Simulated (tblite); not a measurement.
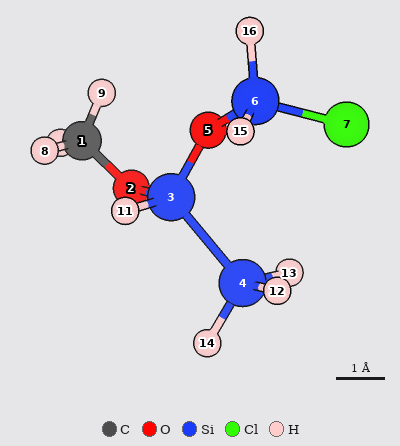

*The starting structure (ball-and-stick view, seen at a tilt; atoms are numbered from 1 in the order of the input).*

Bond lengths as drawn: Cl–Si 2.04 Å, C–H 1.09 to 1.10 Å, C–O 1.44 Å, H–Si 1.47 to 1.50 Å, O–Si 1.65 to 1.66 Å and Si–Si 2.35 Å.

## Geometry relaxation of CH₉ClO₂Si₃ (part 1 of 2)

System: CH₉ClO₂Si₃.
Method: GFN2-xTB geometry optimisation, gas phase (tblite 0.8.0).

It belongs to a series of runs on one base structure; here: constitutional isomer.

Input:
```
{"job": {"kind": "relax", "xc": "GFN2-xTB", "basis": "xTB"}, "charge": 0, "multiplicity": 1}
C      2.667400     0.592200     0.647900
O      1.397300     1.224200     0.431700
Si     0.035400     0.278400     0.500300
Si    -1.881400     1.618400     0.274500
O      0.105800    -0.891500    -0.663000
Si    -0.797000    -2.157800    -1.234100
Cl    -2.099600    -1.380900    -2.601200
H      2.718900     0.131700     1.642600
H      2.874100    -0.147500    -0.131100
H      3.429800     1.365000     0.603200
H     -0.005600    -0.401500     1.813900
H     -3.096300     0.745000     0.361500
H     -1.898500     2.333800    -1.009000
H     -1.953000     2.607700     1.383900
H     -1.574700    -2.762600    -0.127800
H      0.069900    -3.145700    -1.904800
```

The first line tells a small driver script what to run in tblite; the rest is the geometry in Å.

Run on 1 CPU thread, shared host.

Run as:
```bash
OMP_NUM_THREADS=1 python <driver script> task.json out
```

Log:
```
step      E/eV     max force
  0    -674.55748    1.452
  1    -674.63786    0.899
  2    -674.70639    0.698
  3    -674.72804    0.540
  4    -674.74815    0.258
  5    -674.75620    0.269
  6    -674.77225    0.382
  7    -674.78611    0.374
  8    -674.79808    0.241
  9    -674.80345    0.156
 10    -674.80699    0.203
 11    -674.81008    0.213
 12    -674.81345    0.137
 13    -674.81599    0.118
 14    -674.81772    0.096
 15    -674.81956    0.144
 16    -674.82246    0.167
 17    -674.82646    0.196
 18    -674.83058    0.183
 19    -674.83368    0.103
 20    -674.83593    0.130
 21    -674.83858    0.144
 22    -674.84246    0.169
 23    -674.84649    0.162
 24    -674.84971    0.153
 25    -674.85290    0.206
 26    -674.85643    0.213
 27    -674.85965    0.153
 28    -674.86192    0.105
 29    -674.86324    0.070
 30    -674.86426    0.092
 31    -674.86549    0.105
 32    -674.86689    0.106
 33    -674.86824    0.101
 34    -674.86956    0.086
 35    -674.87085    0.096
 36    -674.87186    0.085
 37    -674.87263    0.052
 38    -674.87325    0.064
 39    -674.87375    0.059
 40    -674.87431    0.076
 41    -674.87499    0.071
 42    -674.87569    0.058
 43    -674.87630    0.070
 44    -674.87679    0.062
 45    -674.87732    0.051
 46    -674.87783    0.084
 47    -674.87845    0.088
 48    -674.87902    0.056
 49    -674.87943    0.046
 50    -674.87972    0.048
 51    -674.87991    0.034
 52    -674.88003    0.023
 53    -674.88012    0.022
 54    -674.88021    0.028
 55    -674.88035    0.043
 56    -674.88058    0.049
 57    -674.88086    0.039
 58    -674.88106    0.035
 59    -674.88120    0.041
 60    -674.88136    0.046
 61    -674.88163    0.063
 62    -674.88213    0.068
 63    -674.88282    0.064
 64    -674.88346    0.051
 65    -674.88392    0.046
 66    -674.88424    0.046
 67    -674.88467    0.055
 68    -674.88546    0.080
 69    -674.88650    0.117
 70    -674.88778    0.103
 71    -674.88871    0.062
 72    -674.88938    0.050
 73    -674.88969    0.054
 74    -674.89067    0.077
 75    -674.89146    0.085
 76    -674.89212    0.055
 77    -674.89258    0.057
 78    -674.89295    0.049
 79    -674.89328    0.049
 80    -674.89353    0.038
 81    -674.89373    0.026
 82    -674.89384    0.024
 83    -674.89400    0.030
 84    -674.89415    0.035
 85    -674.89432    0.043
 86    -674.89452    0.042
 87    -674.89475    0.048
 88    -674.89498    0.042
 89    -674.89518    0.042
 90    -674.89539    0.037
 91    -674.89559    0.034
 92    -674.89580    0.040
 93    -674.89597    0.030
 94    -674.89616    0.038
 95    -674.89643    0.052
 96    -674.89691    0.073
 97    -674.89744    0.061
 98    -674.89775    0.051
 99    -674.89798    0.075
100    -674.89823    0.040
101    -674.89876    0.031
102    -674.89922    0.056
103    -674.89967    0.052
104    -674.89986    0.028
105    -674.89994    0.017
106    -674.90000    0.016
107    -674.90007    0.025
108    -674.90015    0.026
109    -674.90024    0.024
110    -674.90035    0.034
111    -674.90047    0.028
112    -674.90061    0.036
113    -674.90072    0.034
114    -674.90079    0.020
115    -674.90082    0.011
116    -674.90083    0.012
117    -674.90085    0.015
118    -674.90088    0.020
119    -674.90092    0.022
120    -674.90097    0.022
121    -674.90101    0.018
122    -674.90103    0.010
123    -674.90104    0.009
```

Trajectory as extended XYZ (Å, eV, eV/Å), 14 of the 124 frames kept, from step=0 to step=123:
```
16
Properties=species:S:1:pos:R:3:forces:R:3 step=0 energy=-674.55748
C     2.6674    0.5922    0.6479   -0.3210   0.4960  -0.0620
O     1.3973    1.2242    0.4317   -0.0010  -1.4380   0.2040
Si    0.0354    0.2784    0.5003   -0.3360   1.0200   0.0330
Si   -1.8814    1.6184    0.2745    0.5200  -0.3710   0.1210
O     0.1058   -0.8915   -0.6630   -0.5960  -0.8940  -0.0530
Si   -0.7970   -2.1578   -1.2341    0.0420   0.5810   0.0650
Cl   -2.0996   -1.3809   -2.6012    0.3980  -0.2180   0.4300
H     2.7189    0.1317    1.6426   -0.1630  -0.0150  -0.2660
H     2.8741   -0.1475   -0.1311   -0.1380   0.0310   0.1750
H     3.4298    1.3650    0.6032    0.0220   0.1720  -0.0730
H    -0.0056   -0.4015    1.8139    0.2220  -0.1780  -0.2370
H    -3.0963    0.7450    0.3615    0.3930   0.3530  -0.0420
H    -1.8985    2.3338   -1.0090   -0.1650   0.0120   0.1160
H    -1.9530    2.6077    1.3839   -0.0730  -0.2480  -0.3290
H    -1.5747   -2.7626   -0.1278    0.2450   0.2500  -0.3050
H     0.0699   -3.1457   -1.9048   -0.0510   0.4480   0.2220
16
Properties=species:S:1:pos:R:3:forces:R:3 step=9 energy=-674.80345
C     2.6534    0.5920    0.6342    0.0500   0.0440  -0.0220
O     1.3725    1.1201    0.4124   -0.0120  -0.1430   0.0620
Si    0.0017    0.2700    0.5405   -0.0740  -0.0730   0.0080
Si   -1.8069    1.6238    0.2415   -0.0770   0.0430   0.0240
O     0.0291   -0.9367   -0.5748    0.0140   0.0190  -0.0340
Si   -0.8256   -2.1391   -1.2190   -0.0330  -0.0530  -0.0090
Cl   -2.0818   -1.3755   -2.5800    0.0190  -0.0150   0.0430
H     2.7200    0.1246    1.6233   -0.0240   0.0980  -0.1140
H     2.9001   -0.1620   -0.1200   -0.0350   0.1020   0.0430
H     3.3530    1.4241    0.5727    0.0980  -0.0350  -0.0010
H     0.0367   -0.5074    1.7858    0.0150  -0.0340   0.0960
H    -3.0149    0.7948    0.3458   -0.0110  -0.0550  -0.0490
H    -1.9466    2.3618   -1.0158    0.0620   0.0120  -0.0190
H    -1.9579    2.5816    1.3382    0.0560   0.0910   0.0120
H    -1.5827   -2.7474   -0.1334   -0.0640  -0.0710  -0.0680
H     0.1424   -3.0159   -1.8628    0.0150   0.0690   0.0270
16
Properties=species:S:1:pos:R:3:forces:R:3 step=19 energy=-674.83368
C     2.6500    0.6150    0.6201    0.0550   0.0420  -0.0180
O     1.3415    1.0864    0.4433    0.0290  -0.0320   0.0470
Si   -0.0236    0.2334    0.6052    0.0300  -0.0710   0.0020
Si   -1.7934    1.6257    0.2602   -0.0310   0.0780  -0.0310
O    -0.0312   -0.9547   -0.5286   -0.0150  -0.0580   0.0470
Si   -0.8443   -2.1608   -1.2150   -0.0100  -0.0110  -0.0180
Cl   -2.0978   -1.3803   -2.5656   -0.0010   0.0060  -0.0470
H     2.7647    0.1656    1.6108   -0.0020  -0.0160  -0.0990
H     2.9056   -0.1210   -0.1462   -0.0710  -0.0290   0.0670
H     3.3317    1.4597    0.5324   -0.0110   0.0880   0.0010
H     0.0350   -0.5682    1.8370    0.0030   0.0160   0.0540
H    -3.0072    0.7961    0.2939   -0.0140   0.0560   0.0530
H    -1.8715    2.3619   -1.0029    0.0600  -0.0050  -0.0840
H    -1.9095    2.6477    1.3036   -0.0420  -0.0250   0.0610
H    -1.6571   -2.8435   -0.2145    0.0580  -0.0200  -0.0190
H     0.1996   -2.9539   -1.8451   -0.0370  -0.0200  -0.0170
16
Properties=species:S:1:pos:R:3:forces:R:3 step=28 energy=-674.86192
C     2.6414    0.6555    0.6012    0.0320  -0.0160  -0.0100
O     1.2998    1.0523    0.5108    0.0720  -0.0660  -0.0070
Si   -0.0565    0.1860    0.6922    0.0750  -0.0470  -0.0100
Si   -1.7535    1.6523    0.2648   -0.0340   0.0030   0.0100
O    -0.1159   -1.0313   -0.4151   -0.0160  -0.0010   0.0110
Si   -0.8675   -2.1927   -1.2363    0.0350  -0.0300   0.0380
Cl   -2.1008   -1.3815   -2.5939    0.0660   0.0240   0.0230
H     2.8578    0.2099    1.5772   -0.0830   0.0320  -0.0550
H     2.8807   -0.0757   -0.1753   -0.0380   0.0210   0.0210
H     3.2698    1.5386    0.4689   -0.0700  -0.0050  -0.0130
H     0.0255   -0.5949    1.9346   -0.0300   0.0070   0.0290
H    -3.0097    0.8911    0.2897   -0.0390   0.0190  -0.0230
H    -1.7098    2.3359   -1.0349    0.0050   0.0040   0.0360
H    -1.9007    2.6809    1.3002    0.0290   0.0160  -0.0180
H    -1.6824   -2.9862   -0.3247    0.0140   0.0160   0.0160
H     0.2143   -2.9314   -1.8708   -0.0180   0.0240  -0.0480
16
Properties=species:S:1:pos:R:3:forces:R:3 step=38 energy=-674.87325
C     2.6248    0.6644    0.5774   -0.0100   0.0050   0.0090
O     1.2720    1.0164    0.5074    0.0090  -0.0020  -0.0040
Si   -0.0767    0.1527    0.7347    0.0060  -0.0150  -0.0180
Si   -1.7446    1.6497    0.2786    0.0050   0.0020  -0.0210
O    -0.1390   -1.0840   -0.3488    0.0040  -0.0480   0.0130
Si   -0.8575   -2.2204   -1.2317    0.0300   0.0150   0.0310
Cl   -2.0459   -1.3473   -2.5896   -0.0200   0.0220   0.0190
H     2.8651    0.2371    1.5530   -0.0220   0.0000   0.0170
H     2.8755   -0.0663   -0.1938   -0.0220   0.0000  -0.0210
H     3.2149    1.5700    0.4280   -0.0150  -0.0150  -0.0180
H    -0.0022   -0.5958    1.9987   -0.0020   0.0070  -0.0160
H    -3.0390    0.9551    0.2693   -0.0080  -0.0030  -0.0010
H    -1.6370    2.3280   -1.0189   -0.0050   0.0090  -0.0030
H    -1.8654    2.7033    1.2912    0.0180   0.0050   0.0210
H    -1.6725   -3.0409   -0.3418    0.0300   0.0130  -0.0550
H     0.2198   -2.9130   -1.9252    0.0030   0.0040   0.0470
16
Properties=species:S:1:pos:R:3:forces:R:3 step=47 energy=-674.87845
C     2.6014    0.6649    0.5579   -0.0180   0.0330   0.0240
O     1.2457    1.0037    0.4985   -0.0070   0.0130  -0.0190
Si   -0.0937    0.1337    0.7520   -0.0060  -0.0050   0.0000
Si   -1.7379    1.6532    0.2776    0.0190  -0.0190  -0.0290
O    -0.1317   -1.1395   -0.2882   -0.0310  -0.0030  -0.0270
Si   -0.8414   -2.2282   -1.2347    0.0380  -0.0210   0.0760
Cl   -2.0271   -1.2988   -2.5561    0.0040   0.0170   0.0020
H     2.8503    0.2571    1.5393    0.0160  -0.0430   0.0000
H     2.8520   -0.0698   -0.2104   -0.0210   0.0000   0.0260
H     3.1780    1.5763    0.3948    0.0140  -0.0060  -0.0320
H    -0.0196   -0.5889    2.0303    0.0040   0.0150  -0.0030
H    -3.0512    0.9934    0.2559    0.0150   0.0110   0.0080
H    -1.6013    2.3347   -1.0169   -0.0130  -0.0010   0.0140
H    -1.8213    2.7056    1.2972   -0.0100  -0.0050   0.0010
H    -1.6616   -3.0865   -0.3890   -0.0030  -0.0030  -0.0320
H     0.2520   -2.9019   -1.9197   -0.0040   0.0170  -0.0100
16
Properties=species:S:1:pos:R:3:forces:R:3 step=57 energy=-674.88086
C     2.5862    0.6612    0.5494    0.0100   0.0020   0.0030
O     1.2336    1.0100    0.4929    0.0000  -0.0060  -0.0090
Si   -0.1007    0.1351    0.7583   -0.0160   0.0020   0.0070
Si   -1.7366    1.6574    0.2701   -0.0040  -0.0250  -0.0010
O    -0.1339   -1.1618   -0.2525   -0.0160  -0.0110  -0.0060
Si   -0.8264   -2.2374   -1.2252    0.0200   0.0040   0.0280
Cl   -1.9994   -1.2670   -2.5283   -0.0250   0.0130  -0.0270
H     2.8407    0.2574    1.5309    0.0010  -0.0060   0.0210
H     2.8231   -0.0865   -0.2094   -0.0060  -0.0160  -0.0170
H     3.1711    1.5633    0.3679    0.0150   0.0020  -0.0140
H    -0.0192   -0.5687    2.0453    0.0000   0.0090   0.0180
H    -3.0548    1.0067    0.2558    0.0210   0.0120  -0.0030
H    -1.5990    2.3451   -1.0208   -0.0110  -0.0070   0.0190
H    -1.8074    2.6995    1.3014   -0.0170   0.0100  -0.0110
H    -1.6582   -3.1231   -0.4199    0.0230   0.0120  -0.0130
H     0.2731   -2.8824   -1.9274    0.0040   0.0040   0.0060
```

Run time: the GFN2-xTB geometry optimisation behind this (16 atoms in its input) took 2 s (wall time) on one thread of Arm Neoverse N1, with a peak memory of 0.18 GiB. The machine was shared, so the time is rough.
